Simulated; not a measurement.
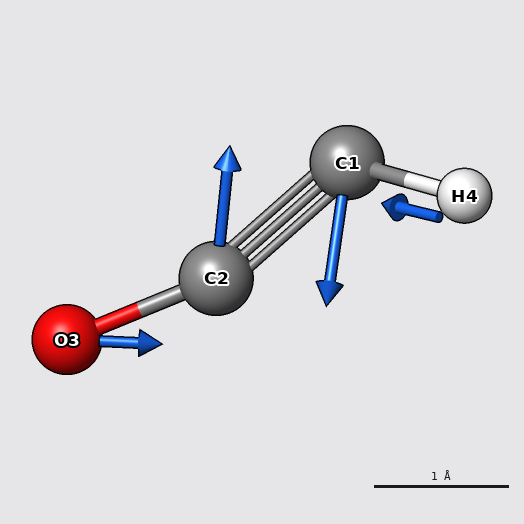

Arrows show the forces on the atoms, 0.3 Å of arrow for 1 eV/Å; forces under a tenth of the largest aren't drawn. The species has charge −1 and is a spin singlet. Level of theory: ωB97M-V/def2-TZVPPD.

> On which atom is the force largest, and how large is it?

On C1: 2.88 eV/Å.

> Along which bond is the force strongest?

C1–C2, now 1.327 Å: the forces pull its atoms together, so a first step downhill shortens it.

List the force components in the frame of the picture (x right, y up, z towards the viewer), in eV/Å.

| atom | Fx | Fy | Fz |
| --- | --- | --- | --- |
| C1 | −0.40 | −2.79 | 0.60 |
| C2 | 0.26 | 2.51 | 0.57 |
| O3 | 1.61 | −0.08 | 0.11 |
| H4 | −1.46 | 0.35 | −1.27 |

Cost: the run behind this (4 atoms in its input) took 12 s of wall time on 2 threads of AMD EPYC. The host was shared, so the time is rough. The program was a development build.
